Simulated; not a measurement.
# Si2SO2: the cost of one run

Method: DFT PBE+D3(BJ), scalar-relativistic, plane waves, PAW.

1 further run of the same task is left out (set aside as unsound or not needed). Runs told in other sessions of the task aren't counted.

## (1) The structure to begin with

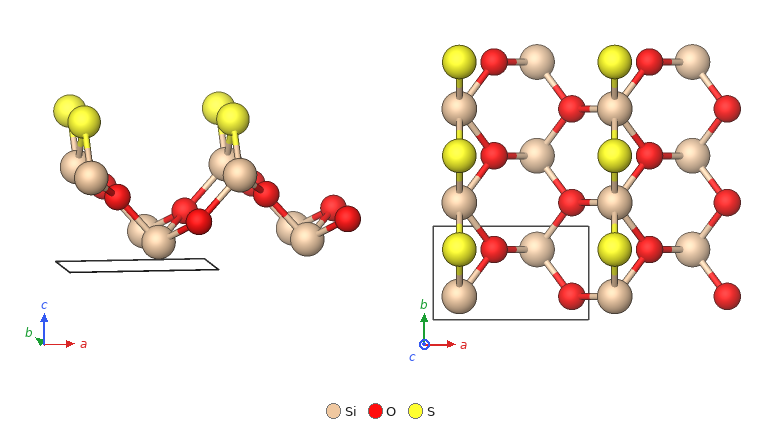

The starting structure, seen from the side (left, normal up) and from above (right) (silicon light orange, oxygen red, sulfur yellow; 2×3 surface cells (two deep in side views), with atoms on the cell's edges repeated; the outline under the slab is one cell, and the vacuum is left out).

As a file:

```xyz
5
Lattice="4.4348 0.0000 0.0000 0.0000 2.6747 0.0000 0.0000 0.0000 17.6072" Properties=species:S:1:pos:R:3 pbc="T T T"
Si    0.7450    0.6687    6.1072
Si    2.9624    2.0061    4.0000
O     1.7385    2.0061    5.3611
O     3.9559    0.6687    4.7461
S     0.7450    2.0061    7.6047
```

This is the geometry of the first run shown, built on a cell relaxed beforehand with the same method.

## (2) Plan of the line

Atoms count from 1 in the order of the input.

S is moved over the surface cell; relaxed at each place: the height of the adsorbate's atoms; substrate rigid; the origin of the map has the adsorbate above Si1.

- position of S5 along the first surface vector, from above Si1: 6 values from 0.000 to 0.833, periodic
- position of S5 along the second surface vector, from above Si1: 6 values from 0.000 to 0.833, periodic

Relaxed at each point: the height of the adsorbate's atoms; substrate rigid. Points are written as (first, second).

The two vectors of the plane (Å): (4.435, 0.000, 0.000); (0.000, 2.675, 0.000).

## (3) Point (0/6, 3/6) of the map's two axes

Contents of input.yaml:

```yaml
crystal:
  lattice:
    - [4.4348229101, 0.0, 0.0]
    - [0.0, 2.6747402367, 0.0]
    - [0.0, 0.0, 17.6071906016]
  atoms:
    - { symbol: Si, position: [0.167983186, 0.25, 0.3468577549] }
    - { symbol: Si, position: [0.667983186, 0.75, 0.2271799114] }
    - { symbol: O, position: [0.392016814, 0.75, 0.304483056] }
    - { symbol: O, position: [0.892016814, 0.25, 0.2695546102] }
    - { symbol: S, position: [0.167983186, 0.75, 0.431905976], spin: 2.0 }
basis:
  ecutwfc: 420
kpoints:
  mp_grid: { grid: [6, 10, 1] }
hamiltonian:
  xc: pbe
  pseudopotentials: { kind: paw, paw: { folder: soft_1 } }
  dispersion: d3bj
scf:
  occupations: { method: gaussian, width: 0.05 }
output:
  forces: true
  eigenvalues: true
  populations: true
magnetization:
  spin_polarized: true
relax:
  adjacent_minimum: "off"
  f_tol: 0.025
  max_steps: 16
  constraints: [{ sites: [0, 1, 2, 3] }, { sites: [4], fix: xy }]
efield:
  axis: 3
  dipole_correction: true
  ramp_width: 0.04
```

The run is started by

```sh
$ dft run input.yaml --threads 1 --pin off --max-ram 3072MiB --backend cpu --events-out ev --progress --plain --runs-dir out
```

What time and memory should one allow on 1 thread of Arm Neoverse V1, shared host?

About 2.6 min, with a peak of 0.49 GiB.
